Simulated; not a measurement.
## Electronic structure of C₂H₇AlOSi in real space

The calculation's input:

```
crystal:
  periodic: [false, false, false]
  atoms:
    - {symbol: C, position_ang: [-1.507614, 0.729251, 1.786981]}
    - {symbol: Al, position_ang: [-0.335914, 0.047684, 0.404237]}
    - {symbol: C, position_ang: [0.922272, 0.624543, -1.004307]}
    - {symbol: Si, position_ang: [1.029379, -1.237050, -1.248851]}
    - {symbol: O, position_ang: [-0.050082, -1.607880, -0.031460]}
    - {symbol: H, position_ang: [-2.326545, 1.311723, 1.353418]}
    - {symbol: H, position_ang: [-1.944518, -0.082287, 2.373953]}
    - {symbol: H, position_ang: [-0.970759, 1.394772, 2.469473]}
    - {symbol: H, position_ang: [0.505414, 1.191348, -1.839489]}
    - {symbol: H, position_ang: [1.841138, 1.116033, -0.677734]}
    - {symbol: H, position_ang: [0.543046, -1.719629, -2.570548]}
    - {symbol: H, position_ang: [2.371182, -1.823908, -0.981771]}
basis:
  gaussian: {orbitals: def2-TZVPP}
hamiltonian: {xc: pbe0, dispersion: d4}
output: {orbitals: {seedname: orbitals}}
```

Launched as:

```sh
dft run in.yaml --threads 4 --pin off --events-out ev --progress --plain --max-ram 10444MiB
```

Geometry: PBE0-D4/def2-TZVP.

These are results of RKS PBE0-D4/def2-TZVPP, not measurements.

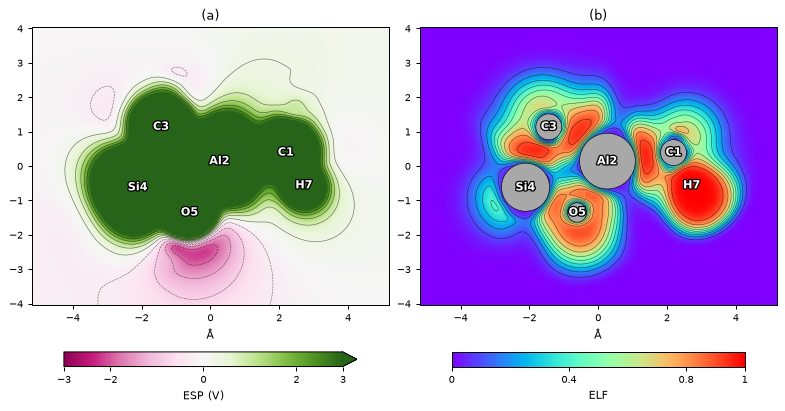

Figure 1. (a) molecular electrostatic potential; (b) ELF on the plane of atoms C3, Al2 and O5. Grey discs cover the atomic cores in the ELF map.

Interpret the plot.

Answer. The plane passes through C, Al, Si, O and H nuclei.
Si–O (1.67 Å): the ELF peaks at about 0.85 between the atoms (a polar covalent bond).
Al–O (1.74 Å): the ELF peaks at about 0.85 in the valence shell of O, 0.7 Å from its nucleus, and is about 0.40 at the midpoint.
C–Si (1.88 Å): the ELF peaks at about 0.95 between the atoms; a shared electron pair.
C–Al (1.94 Å): the ELF peaks at about 0.95 between the atoms (a shared but strongly polarised pair).
Al–Si (2.50 Å): the ELF is about 0.25 at the midpoint.
The ELF also peaks beside O5, away from the bonds: lone-pair regions.
In this plane, outside the dense part of the molecule, the potential is most negative (−2.2 V) near O5.

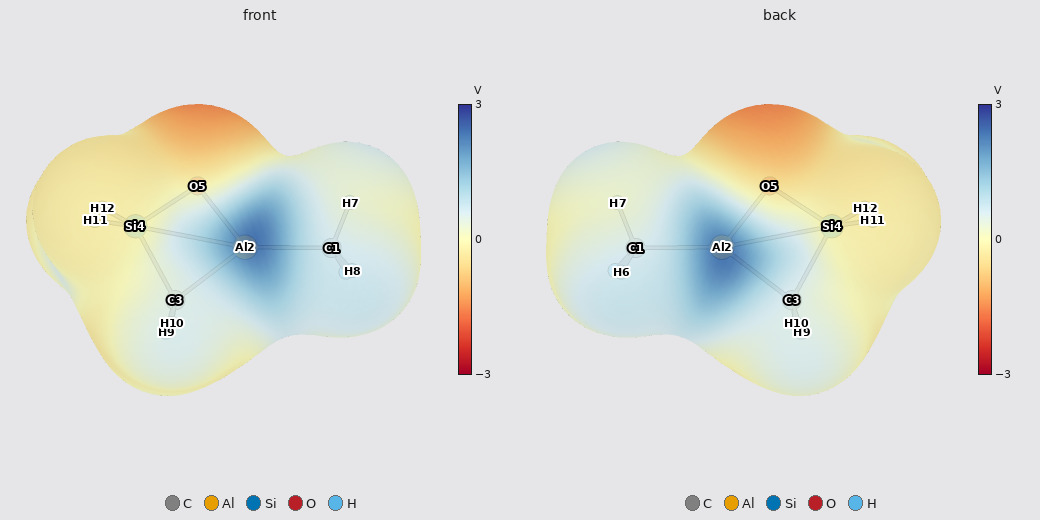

Figure 2. The molecular electrostatic potential painted on the density surface at 0.001 e/bohr³, seen from the front and from behind; red is negative and blue positive.

Describe the electrostatic potential map.

Answer. The most negative region (about −1.5 V) lies over O5, the most positive (about +2.3 V) over Al2. O5 is a likely acceptor of a hydrogen bond.

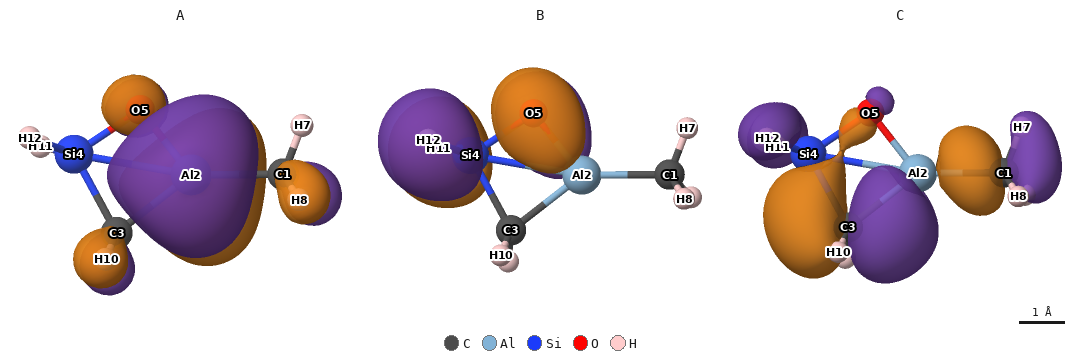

Figure 3. Three frontier orbitals at ±0.08 Å⁻³ᐟ² (orange and purple are the two phases), in no order.

Which picture is the HOMO−1, the HOMO and the LUMO?

Answer. B is the HOMO−1 (−8.35 eV). Its weight (Hirshfeld) is mainly on O5 (about 35 %), Si4 (about 25 %), H11 (about 15 %) and H12 (about 15 %). C is the HOMO (−7.38 eV). By Hirshfeld shares it lies mainly on C3 (about 45 %), Al2 (about 15 %), Si4 (about 15 %) and C1 (about 10 %). A is the LUMO (−0.42 eV). Its weight (Hirshfeld) is mainly on Al2 (about 65 %), O5 (about 5 %) and C1 (about 5 %).

What is the HOMO–LUMO gap?

Answer. 6.96 eV between the orbital energies.

Time and hardware: the PBE0-D4/def2-TZVPP single point behind this (12 atoms in its input) needed 3.3 s of wall time on 4 threads of Intel Xeon 6975P-C. The host was shared, so the time is rough. The program was a development build.
